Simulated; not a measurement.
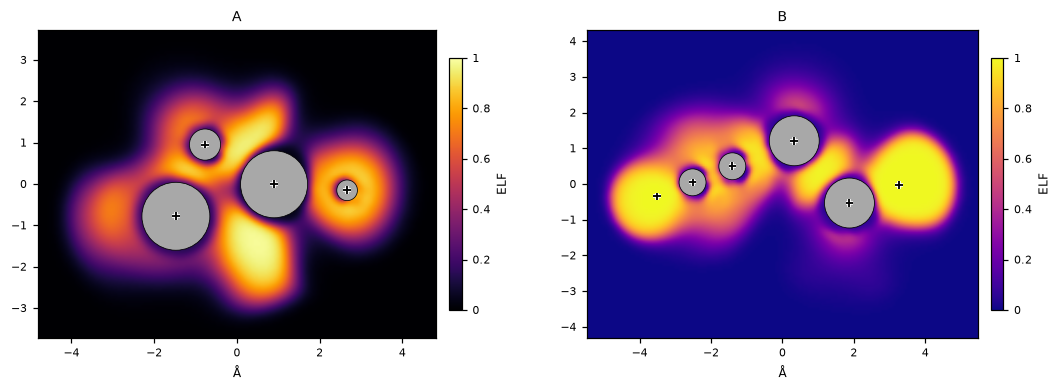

The electron localisation function of 2 systems, each on a plane through atoms (crosses mark nuclei in the plane; grey discs cover the cores).

Method: SCF PBE, Gaussian basis.

System 1: C2H7NSi2 (SMILES C#C[SiH2][SiH2]N), the plane of atoms C2, Si3 and Si4. 

```xyz
12

C     2.6927   -1.3434    0.3219
C     1.9742   -0.3814    0.2942
Si    0.8626    1.1285    0.2504
Si   -1.3610    0.4394    0.1597
N    -1.7672   -0.5602   -1.1616
H     3.3356   -2.1937    0.3451
H     1.0852    1.9514    1.4715
H     1.1982    1.9695   -0.9318
H    -2.2855    1.5950    0.0967
H    -1.7123   -0.3647    1.3528
H    -2.7556   -0.7963   -1.1092
H    -1.2668   -1.4441   -1.0897
```

System 2: CH4AlFGe, the plane of atoms C3, Al2 and Ge4. 

```yaml
atoms:
  - { symbol: F, position_ang: [-1.5640, 0.9089, 2.5748] }
  - { symbol: Al, position_ang: [-0.6418, 0.4492, 1.1332] }
  - { symbol: C, position_ang: [0.9188, 0.3987, 0.0058] }
  - { symbol: Ge, position_ang: [-0.1700, -0.7262, -1.0188] }
  - { symbol: H, position_ang: [1.2027, 1.3428, -0.5087] }
  - { symbol: H, position_ang: [1.8105, -0.1389, 0.4519] }
  - { symbol: H, position_ang: [-1.1793, -0.0644, -2.0250] }
  - { symbol: H, position_ang: [-0.2848, -2.2271, -0.6691] }
```

**Match each panel to its system.**

Panel A is system 2, CH4AlFGe: the plane holds F, Al, C and Ge. Al–F (1.77 Å): the ELF peaks at about 0.80 in the valence shell of F, 0.6 Å from its nucleus, and is about 0.40 at the midpoint. Panel B is system 1, C2H7NSi2: the plane holds C, Si and H. C–C (1.20 Å): the ELF peaks at about 0.85 between the atoms: a multiple bond.

Cost: of two timed runs behind this (inputs of 8 to 12 atoms), the shorter needed 4.4 s of wall time and the longer 4.5 s, on one thread of Arm Neoverse V2 or Intel Xeon Platinum 8375C (Ice Lake). The hosts were shared, and the program was a development build.
